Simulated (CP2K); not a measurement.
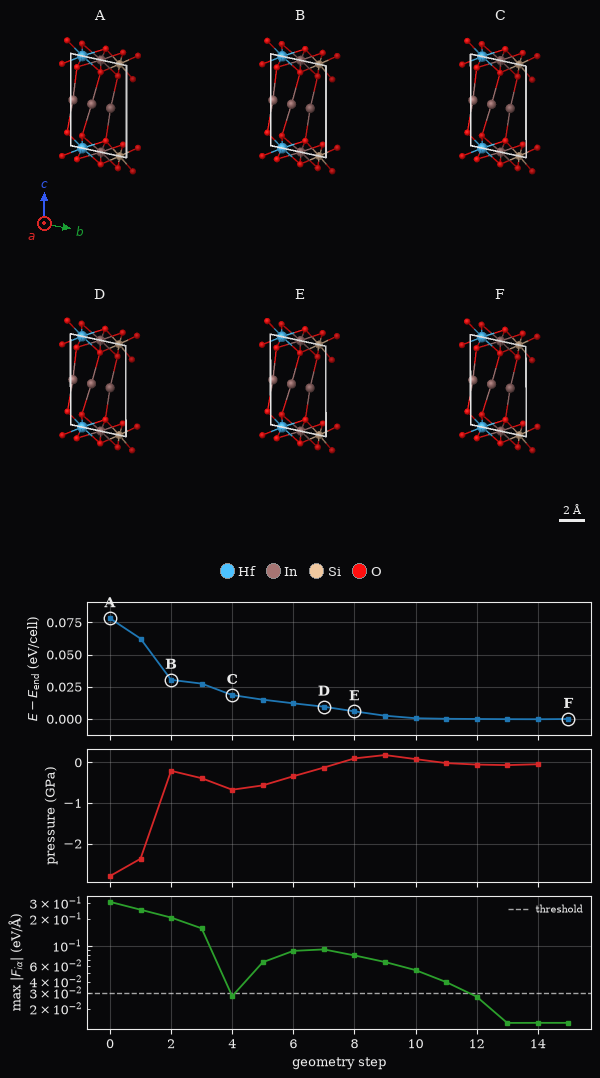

Frames of a relaxation of crystalline HfIn₄SiO₆ (a generated structure, set up in C2), marked on the history of the run. A ball-and-stick model of the cell of the calculation, seen along the a axis.

The run lets cell and atoms move.

Computed with Kohn-Sham DFT of a periodic cell, PBE with D4, GTH-PBE with UZH-DZVP basis in CP2K. (k-point mesh 5 × 5 × 3; occupations fermi-dirac; smearing width 0.05 eV; target pressure 0 GPa; optimiser BFGS; no spin polarisation)

### Describe the path.

The largest moves relative to the cell, 0.032 Å, are those of O atoms. Largest moves by element: O 0.032 Å, In 0.011 Å, Hf 0.002 Å. Si stays in place. Cell: a = b 5.431 → 5.397 Å (−0.6 %), c 7.636 → 7.462 Å (−2.3 %), α 97.0° → 97.1°, β 97.0° → 97.1°. Volume −3.5 %. Among the contacts that change: In–O 2.725 → 2.636 Å, Hf–O 2.134 → 2.109 Å, Hf–In 3.136 → 3.118 Å, O–Si 1.851 → 1.844 Å. The space group stays C2 (No. 5). The energy falls by 78.2 meV per cell of the calculation in 15 geometry steps. Largest force component: 0.31 eV/Å at the start, 0.014 eV/Å at the end. From step 0 to 2: O atoms move most (0.02 Å), volume −1.9 %, energy −47.8 meV per cell of the calculation. From step 2 to 4: volume −0.2 %, energy −11.8 meV per cell of the calculation. From step 4 to 7: O atoms move most (0.02 Å), volume −1.2 %, energy −9.1 meV per cell of the calculation. From step 7 to 8: volume −0.4 %, energy −3.6 meV per cell of the calculation. From step 8 to 15: volume +0.1 %, energy −6.0 meV per cell of the calculation.

| step | E − E(0), meV/atom | largest force component, eV/Å | pressure, GPa | volume, Å³/atom |
| --- | --- | --- | --- | --- |
| 0 | 0.00 | 0.3091 | -2.80 | 15.770 |
| 1 | -1.31 | 0.2527 | -2.37 | 15.719 |
| 2 | -3.98 | 0.2067 | -0.21 | 15.463 |
| 3 | -4.23 | 0.1568 | -0.39 | 15.471 |
| 4 | -4.97 | 0.0276 | -0.67 | 15.435 |
| 5 | -5.27 | 0.0658 | -0.56 | 15.380 |
| 6 | -5.50 | 0.0880 | -0.34 | 15.313 |
| 7 | -5.72 | 0.0913 | -0.13 | 15.255 |
| 8 | -6.02 | 0.0783 | 0.10 | 15.193 |
| 9 | -6.31 | 0.0662 | 0.18 | 15.167 |
| 10 | -6.47 | 0.0537 | 0.08 | 15.188 |
| 11 | -6.51 | 0.0396 | -0.02 | 15.211 |
| 12 | -6.52 | 0.0272 | -0.05 | 15.219 |
| 13 | -6.53 | 0.0139 | -0.07 | 15.219 |
| 14 | -6.53 | 0.0139 | -0.04 | 15.212 |
| 15 | -6.52 | 0.0139 |  | 15.212 |

Cost: the PBE+D4 cell relaxation behind this (12 atoms in its input) took 9 min (wall time) on 6 MPI ranks of Arm Neoverse V2. Launch command: `OMP_NUM_THREADS=1 mpirun -n 6 cp2k.psmp -i hfin4sio6_vcrelax.inp -o hfin4sio6_vcrelax.out`. The host was shared with other jobs.
